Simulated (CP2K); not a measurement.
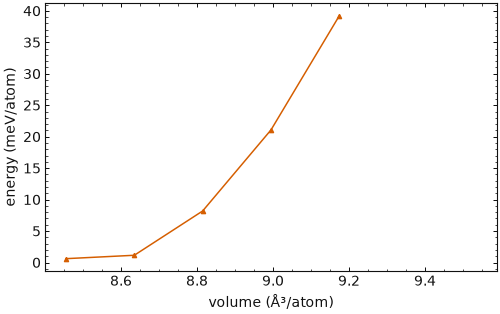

Plotted: energy against volume for CrB, space group Fm-3m (No. 225) (cell built by us, not taken from a database).

Cell as given: a = 2.941 Å, b = 2.941 Å, c = 2.941 Å, α = 60.00°, β = 60.00°, γ = 60.00°; 2 atoms.

Computed with CP2K 2026.2: DFT in Gaussian orbitals with a plane-wave density, collinear spins; energies at scaled volumes of the given cell, shape and fractions fixed, counted from the fit's minimum, third-order Birch-Murnaghan fit. Level: LDA, collinear spin.

k mesh 11×11×11; occupations Fermi–Dirac; smearing width 0.0259 eV; potentials GTH PADE with UZH TZVP basis (short range sets on d metals); density cutoff 6803 eV; program settings ngrids 5, basis sets Cr TZVP-MOLOPT-SR-GTH-q14, basis sets B TZVP-MOLOPT-PBE-GTH-q3, cutoff ry 500 Ry, rel cutoff ry 60 Ry.

The points at volume 9.3545 Å³/atom and 9.5344 Å³/atom are left out of the plot. What values does the calculation give there?

```json
{"volume (Å³/atom)": "9.3545", "energy (meV/atom)": "62.14"}
{"volume (Å³/atom)": "9.5344", "energy (meV/atom)": "89.29"}
```

Time and hardware: the LDA equation of state behind this (2 atoms in its input) took 18 min of wall time on one thread of Arm Neoverse V2. The host was shared, so the time is rough.
